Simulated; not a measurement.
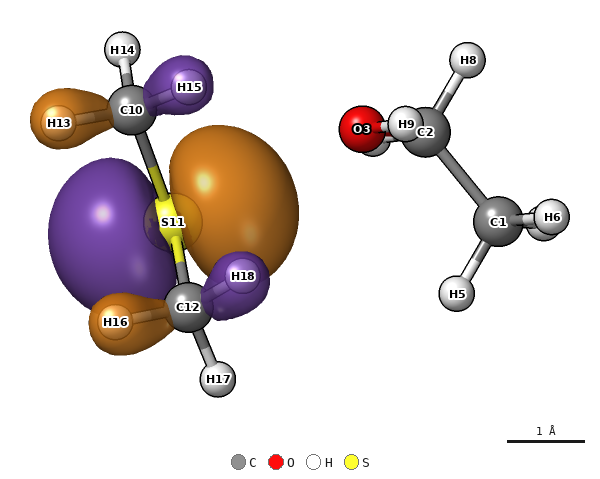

*C₂H₆O···C₂H₆S (SMILES CCO.CSC). The HOMO at ±0.15 Å⁻³ᐟ² (orange and purple are the two phases), seen across its widest extent.*

Geometry: PBE0-D4/def2-TZVP.

Theory: RKS PBE0-D4/def2-TZVPPD.

Input

```
crystal:
  periodic: [false, false, false]
  atoms:
    - {symbol: C, position_ang: [0.294640, -0.909384, -2.358290]}
    - {symbol: C, position_ang: [-0.541777, 0.122091, -1.635172]}
    - {symbol: O, position_ang: [0.241162, 1.163095, -1.072484]}
    - {symbol: H, position_ang: [-0.336776, -1.712762, -2.746358]}
    - {symbol: H, position_ang: [1.031987, -1.348429, -1.682697]}
    - {symbol: H, position_ang: [0.826850, -0.466884, -3.206611]}
    - {symbol: H, position_ang: [-1.059456, -0.338129, -0.790659]}
    - {symbol: H, position_ang: [-1.303432, 0.537718, -2.308818]}
    - {symbol: H, position_ang: [0.722250, 1.596665, -1.782034]}
    - {symbol: C, position_ang: [-1.099749, 0.923403, 2.140298]}
    - {symbol: S, position_ang: [-0.661716, -0.817079, 2.047028]}
    - {symbol: C, position_ang: [1.106309, -0.653478, 1.769848]}
    - {symbol: H, position_ang: [-0.622824, 1.400818, 2.998830]}
    - {symbol: H, position_ang: [-2.181649, 0.977702, 2.266819]}
    - {symbol: H, position_ang: [-0.816740, 1.440255, 1.221716]}
    - {symbol: H, position_ang: [1.596206, -0.193179, 2.630473]}
    - {symbol: H, position_ang: [1.507227, -1.659027, 1.636263]}
    - {symbol: H, position_ang: [1.297587, -0.063595, 0.871847]}
basis:
  gaussian: {orbitals: "def2-TZVPPD.json"}
hamiltonian: {xc: pbe0, dispersion: d4}
output: {orbitals: {seedname: orbitals}}
```

Launched as:

```sh
dft run in.yaml --threads 2 --pin off --events-out ev --progress --plain --max-ram 22528MiB --backend cuda --devices 0, --max-vram 18GiB
```

Where does this orbital lie, and at what energy?

Answer. By Hirshfeld shares it lies mainly on S11 (about 75 %); largely a lone pair of S11. Its energy is −6.05 eV.

Cost: the PBE0-D4/def2-TZVPPD run behind this (18 atoms in its input) needed 3.5 s of wall time on one NVIDIA H100 GPU, with 2 threads of AMD EPYC 7R13. The host and GPU were shared with other jobs. The program was a development build.
